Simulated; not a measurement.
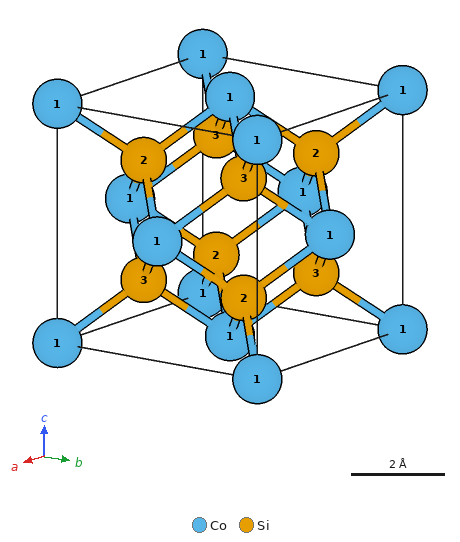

The input geometry (ball-and-stick view of the cell 4 times as large as that of the calculation, set on its symmetry axes, seen at an oblique angle; atoms are numbered from 1 in the order of the input). An atom can appear more than once, as a periodic image.

## Single-point calculation, with input and output: CoSi$_{2}$

The run: single-point calculation of CoSi$_{2}$ (Fm-3m, 3 atoms in the cell). Method and program: DFT, PBE, PAW with the program's default frozen-core files, scalar-relativistic, no spin polarisation.

It belongs to a series of runs on one base structure; here: volume scaled by 1, to set the pressure. Figures and captions count atoms from 1; the log counts them from 0 in places.

### Input file
```yaml
crystal:
  lattice:
    - [0.0, 2.6799488231, 2.6799488231]
    - [2.6799488231, 0.0, 2.6799488231]
    - [2.6799488231, 2.6799488231, 0.0]
  atoms:
    - { symbol: Co, position: [0.0, 0.0, 0.0] }
    - { symbol: Si, position: [0.25, 0.25, 0.25] }
    - { symbol: Si, position: [0.75, 0.75, 0.75] }
kpoints:
  mp_grid: { grid: [10, 10, 10] }
scf:
  occupations: { method: fermi_dirac, width: 0.1 }
hamiltonian:
  xc: pbe
  pseudopotentials: { kind: paw }
output:
  forces: true
  stress: true
  eigenvalues: true
  write_density: true
  write_potential: true
  elf: true
  volumetric_format: npy
```

Hardware: 2 threads of Intel Xeon @ 2.70GHz, 189 GiB of memory available, shared host.

Launch command:
```bash
dft run input.yaml --threads 2 --pin off --max-ram 5120MiB --backend cpu --events-out ev --progress --plain --runs-dir out
```

### Output
```
Engine: dft, x86_64-unknown-linux-gnu
Pseudopotentials: kind: paw
Pseudopotential: Co, paw, valence charge 17, recommended cutoff 420 eV (normal), Co.paw
Pseudopotential: Si, paw, valence charge 4, recommended cutoff 420 eV (normal), Si.paw
Functional definition: PBE
  parameter kappa = 0.804
  parameter beta = 0.06672455060314922
  exchange = pbe_x(kappa = kappa, mu = beta*pi^2/3)
  correlation = pbe_c(beta = beta)
Crystal: 3 atoms, lattice volume = 38.495 Å³
Basis set: ecut = 420 eV, 749 PW (Γ), exchange–correlation on 54×54×54 points (8 copies of the dense FFT grid, shifted against one another)
Bands: 17, of which v1, the nominal top of the filled ones, is band 13 counted from 1 (12 counted from 0)
Symmetry: 48 space group operations
Space group: Fm-3m (ITA 225), of the structure as read, at distance tolerance 3.4e-5 Å
k-points: 47 of 1000
Non-local potential: Co, projectors of the file, l = 0: 3, l = 1: 2, l = 2: 3, l = 3: 1
Non-local potential: Si, projectors of the file, l = 0: 2, l = 1: 2, l = 2: 2
PAW form: soft (Blöchl's): semilocal exchange-correlation on the pseudo side does not see the compensation charge
PAW one-centre angular grid: Co, 590 points (default); XC on 64 Gauss nodes
PAW one-centre angular grid: Si, 110 points (default); XC on 64 Gauss nodes
Initial density: superposition of atomic densities (neutral atoms: chi_scale 0, normalization atom), corrected by the library's trained network
Initial wavefunctions: pseudopotential atomic-orbital guess
Functional: x = pbe(κ = 0.804, μ = 0.2195149727645171), c = pbe(β = 0.06672455060314922)
SCF iter   1: F=—  HF=-6399.193758 eV  |F-HF|=—  |Δ(HF+E_count)|=         —  Δρ=6.84e-3  dr2=1.77e-2  ethr=1.77e-3  ⟨swp⟩=5.1  Hψ=4112  notcnv=0
preconditioner: auto → Kerker (q_TF=auto, 2.539 Å⁻¹)  [metal: Δε(μ)=0.099 eV  Ē_g=8.151 eV  σ=0.100 eV  W_gap=0.24  n_scr=14 (ndim 8)  ℏωp=24.7 eV  f_vac=0.002  D(μ)=1.04/eV (n_scr^D=8)]
SCF iter   2: F=—  HF=-6399.192816 eV  |F-HF|=—  |Δ(HF+E_count)|=   9.42e-4  Δρ=3.43e-3  dr2=5.56e-3  ethr=7.10e-5  ⟨swp⟩=1.0  Hψ=1175  notcnv=0
SCF iter   3: F=—  HF=-6399.192559 eV  |F-HF|=—  |Δ(HF+E_count)|=   2.57e-4  Δρ=8.09e-4  dr2=2.02e-4  ethr=2.23e-5  ⟨swp⟩=1.3  Hψ=881  notcnv=0
SCF iter   4: F=—  HF=-6399.192630 eV  |F-HF|=—  |Δ(HF+E_count)|=   7.10e-5  Δρ=2.93e-4  dr2=3.38e-5  ethr=8.08e-7  ⟨swp⟩=2.6  Hψ=1399  notcnv=0
SCF iter   5: F=—  HF=-6399.192637 eV  |F-HF|=—  |Δ(HF+E_count)|=   6.53e-6  Δρ=9.62e-5  dr2=4.45e-6  ethr=1.35e-7  ⟨swp⟩=2.3  Hψ=1050  notcnv=0
SCF iter   6: F=—  HF=-6399.192640 eV  |F-HF|=—  |Δ(HF+E_count)|=   3.02e-6  Δρ=9.21e-5  dr2=2.01e-6  ethr=1.78e-8  ⟨swp⟩=2.3  Hψ=1265  notcnv=0
SCF iter   7: F=—  HF=-6399.192640 eV  |F-HF|=—  |Δ(HF+E_count)|=   1.09e-7  Δρ=3.65e-5  dr2=3.77e-7  ethr=8.05e-9  ⟨swp⟩=2.4  Hψ=1110  notcnv=0
SCF iter   8: F=-6399.192639 eV  HF=-6399.192640 eV  |F-HF|=2.89e-8  |Δ(HF+E_count)|=   2.65e-8  Δρ=1.20e-5  dr2=3.67e-8  ethr=4.00e-10  ⟨swp⟩=7.7  Hψ=4237  notcnv=0
SCF 1 converged in 8 iterations: F = -6399.192639 eV  dr2 = 3.67e-8
  greatest PAW one-centre occupation: 1.000 electrons in one spin orbital (limit 2), on the Co atom at site 0 (counted from 0), in its partial waves of l = 0
```

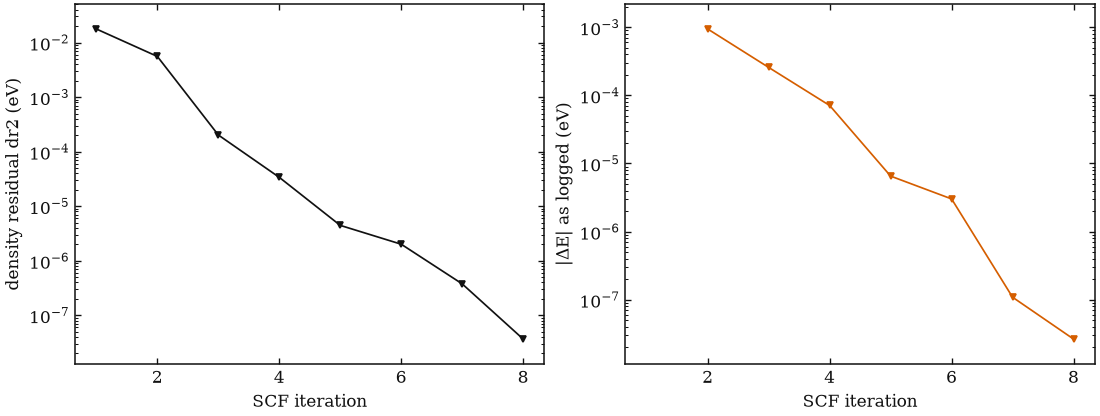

Convergence of the self-consistent field: density residual dr2 and size of the energy change against the SCF iteration. The residual falls at every step.

```
SCF converged after 8 iterations
Free energy (F): -6399.192639 eV
Harris-Foulkes:  -6399.192640 eV  (|F-HF|=2.89e-8)
Internal energy: -6399.157368 eV  (E = F + TS)
E sigma→0 (E₀):  -6399.175004 eV
Entropy (-TS):   -0.035271 eV (-11.757 meV/atom)
Fermi energy:    12.858436 eV
--- Per-component energies (eV) ---
  E_band       = -284.943185
  E_kinetic    = 547.339810
  E_local      = -4098.525552  (includes V_loc(G=0)·N_el)
  E_nonlocal   = 501.210311
  E_hartree    = 1783.049153
  E_xc         = -274.033629
  E_vxc        = -305.167568  (∫ρ·V_xc dr)
  E_paw        = -2541.397154  (= ΣΔE_a)
  E_vpaw       = -495.882780  (= ΣTr[D̂ρ^β])
  E_aug_tail   = 0.000158  (compensation charges beyond the density's cutoff)
  E_ewald      = -2316.800465
  E_smearing   = -0.035271  (= −TS)
  E_closure    = -0.000000  (closes the sum)
  Σ components = -6399.192639   (vs F -6399.192639, Δ=0.00e0)
--- Forces (eV/Å), atoms counted from 1 ---
  atom   1  Co    -0.00000000     0.00000000    -0.00000000
  atom   2  Si     0.00000000    -0.00000000     0.00000000
  atom   3  Si     0.00000000    -0.00000000     0.00000000
  max |Σ_I F_I| component: 6.48e-17 eV/Å
--- Stress (GPa, compression-positive) ---
        0.082742       0.000000       0.000000
        0.000000       0.082742      -0.000000
       -0.000000       0.000000       0.082742
  P = ⅓ Tr σ = 0.0827 GPa (0.827 kbar)
--- Band table (eV; the first three rows and the last of 47) ---
  k-point 0: bands = ["-81.9054", "-45.2201", "-45.2201", "-45.2201", "-0.2733", "8.7722", "8.7722", "8.7722", "10.9482", "10.9482", "13.5849", "16.2723", "16.2723", "16.2723", "16.2738", "16.2738", "16.2738"]
  k-point 1: bands = ["-81.9054", "-45.2204", "-45.2202", "-45.2202", "-0.1216", "8.3980", "8.8260", "8.8260", "10.9036", "10.9036", "13.6540", "14.6619", "15.3772", "15.3772", "17.1669", "17.1669", "18.0712"]
  k-point 2: bands = ["-81.9055", "-45.2210", "-45.2203", "-45.2203", "0.3294", "7.4413", "8.9674", "8.9674", "10.8214", "10.8214", "12.5854", "14.4912", "14.4912", "14.8054", "17.0068", "17.0068", "17.6844"]
  k-point 46: bands = ["-81.9054", "-45.2220", "-45.2215", "-45.2210", "4.4076", "5.1177", "6.4087", "7.3259", "10.3186", "10.7137", "10.9034", "11.3975", "12.1178", "15.7070", "17.4068", "17.8714", "20.4080"]
```

### File rho_z.tsv
```
# z_ang	rho[e/angstrom^3]
# format = dft-planar-average/11
# lattice	0.000000000	2.679948823	2.679948823
# lattice	2.679948823	0.000000000	2.679948823
# lattice	2.679948823	2.679948823	0.000000000
# sites	3
# site	27	0.000000000	0.000000000	0.000000000
# site	14	1.339974412	1.339974412	1.339974412
# site	14	4.019923235	4.019923235	4.019923235
0.000000	2.047456e0
0.140371	1.871065e0
0.280742	1.456471e0
0.421113	1.021283e0
0.561484	6.961854e-1
0.701856	4.930768e-1
0.842227	3.752907e-1
0.982598	3.089308e-1
1.122969	2.733343e-1
1.263340	2.556408e-1
1.403711	2.482521e-1
1.544082	2.468748e-1
1.684453	2.479909e-1
1.824824	2.491447e-1
1.965196	2.491447e-1
2.105567	2.479909e-1
2.245938	2.468748e-1
2.386309	2.482521e-1
2.526680	2.556408e-1
2.667051	2.733343e-1
2.807422	3.089308e-1
2.947793	3.752907e-1
3.088164	4.930768e-1
3.228536	6.961854e-1
3.368907	1.021283e0
3.509278	1.456471e0
3.649649	1.871065e0
```

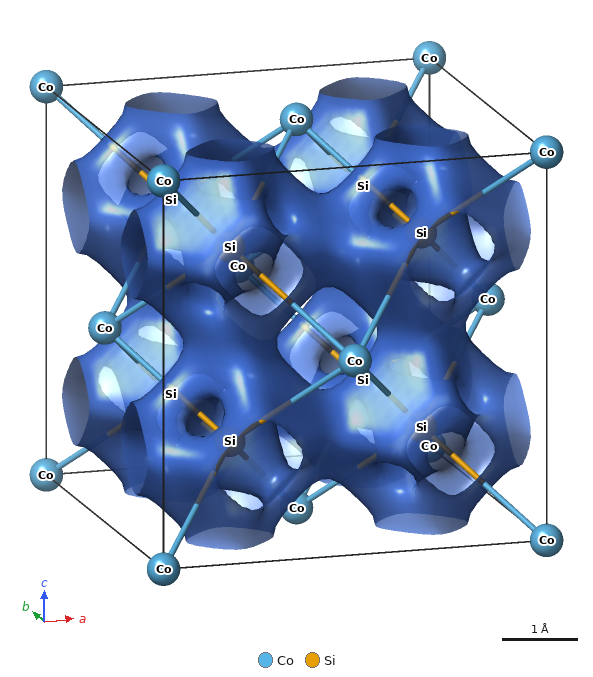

Isosurface of the ELF at 0.5 (blue), seen slightly off an axis. Core shells and regions of very low density are left out. Sticks mark near contacts. The outline is the cell set on symmetry axes. Along the contacts the grid gives the following. Co–Si (2.32 Å): the ELF is about 0.50 at the midpoint. Core electrons are frozen (PAW), so the fields are smoothed inside the atomic spheres.

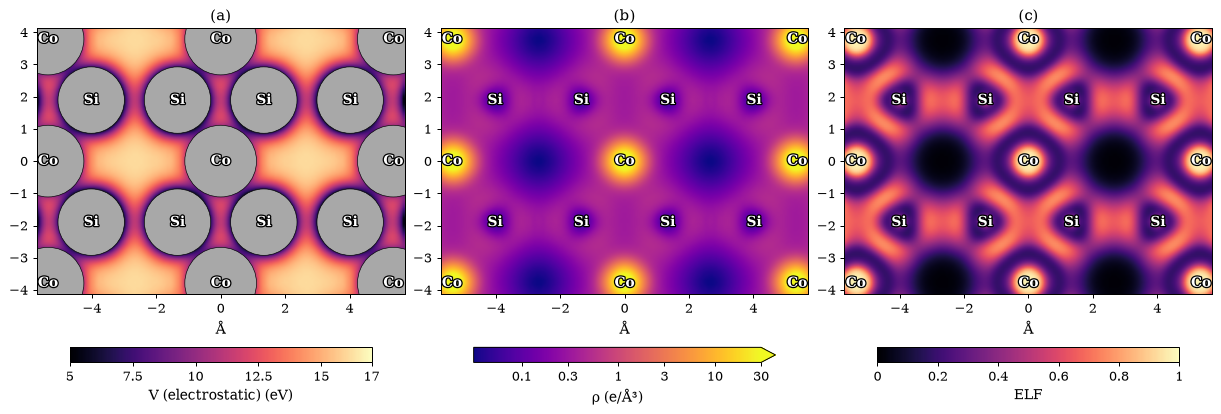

(a) electrostatic potential (local pseudopotential plus Hartree) felt by an electron; (b) valence charge density (pseudo); (c) electron localisation function on the (110) plane of the conventional cell. Grey discs, where drawn, cover atomic cores. Atoms in the plane: Co and Si. Co–Si (2.32 Å): the density is about 0.49 e/Å³ at the midpoint; the ELF is about 0.50 at the midpoint. Away from the nuclei the density in this plane falls to 0.03 e/Å³ at its lowest. The strong features right at Co lie inside the PAW spheres (semicore, d or f shells) and say nothing about bonding. Outside the cores the potential energy rises away from the atoms and is highest about 2.3 Å from the nearest atoms; outside the discs it spans about 10 eV, and its zero is arbitrary.

### Results in brief

```tsv
quantity	value
outcome	converged
space group (tolerance 0.01 Å)	Fm-3m (225)
electrons treated	25
free energy	−6399.1926 eV
Fermi energy	12.858 eV
pressure	0.08 GPa
largest force (length of the vector)	under 0.001 eV/Å
wall time	1.7 s (CPU time 2.9 s)
peak memory	0.36 GiB
```

### Notes

The run has no spin polarisation, so a magnetic state may lie lower.
